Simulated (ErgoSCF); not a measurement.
**CClF3 (SMILES FC(F)(F)Cl): an attempt with ErgoSCF**

Wanted: a single-point energy of CClF3.

Program for the calculation: ErgoSCF 3.8.

4 further runs of the same task are left out: 3 that didn't finish, 1 set aside as unsound or not needed.

## (1) Starting point

CClF3: 5 atoms, total charge 0, spin state singlet. SMILES: `FC(F)(F)Cl`. The coordinates come from a PBE0-D4/def2-TZVP relaxation.

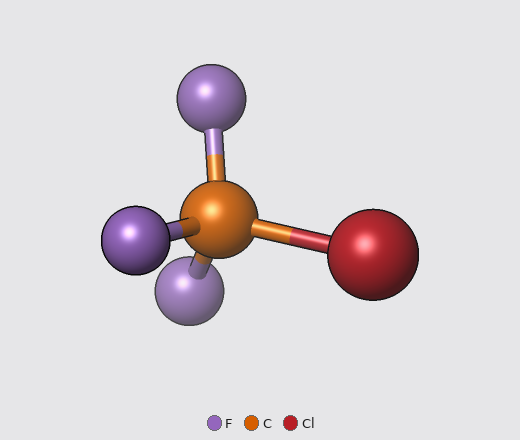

The structure, seen from a chosen angle (fluorine purple, carbon orange, chlorine red).

## (2) The run

geom.xyz reads:

```xyz
5

F      0.213700     0.019100     1.326100
C     -0.002200    -0.082500     0.026100
F     -1.249600    -0.474600    -0.167100
F      0.811700    -0.999000    -0.468500
Cl     0.276300     1.463300    -0.758000
```

The run is started by

```console
ergo -m geom.xyz -e 'set_nthreads(1)' -e 'scf.use_diagonalization = 1' -e 'scf.output_mulliken_pop = 1' -e 'basis = "Ahrlichs-pVDZ"' -e 'tmpdir = "."' -e 'XC.type = "HiCu"' -e 'scf.max_number_of_iterations = 60' -e 'use_6_d_functions = 1' -e 'run "B3LYP-G"'
```

The log of the run:

```text
INMA ERGO version 3.8
INMA  use_diagonalization := 1
INMA  output_mulliken_pop := 1
INMA  basis := Ahrlichs-pVDZ
INMA Basis really set to Ahrlichs-pVDZ
INMA  type := HiCu
INMA  max_number_of_iterations := 60
INMA  use_6_d_functions := 1
INMA running B3LYP-G
ERIN error opening file 'Ahrlichs-pVDZ'
ERIN error in read_basisset_file for standard basis set.
ERMA error in basisInfo->add_basisfuncs_for_molecule for main basis set, Basis='Ahrlichs-pVDZ'
```

On the terminal:

```text
line 1: RUN failed
line 1: Aborted.
```

It took 0.48 s on 1 thread of Arm Neoverse N1, shared host; peak memory 0.26 GiB.

## (3) Diagnosis

The input was rejected.

The log says `ERMA error in basisInfo->add_basisfuncs_for_molecule for main basis set, Basis='Ahrlichs-pVDZ'`. What is wrong: the input names a basis that the program doesn't know. To mend it: basis set Ahlrichs-pVDZ in place of Ahrlichs-pVDZ.
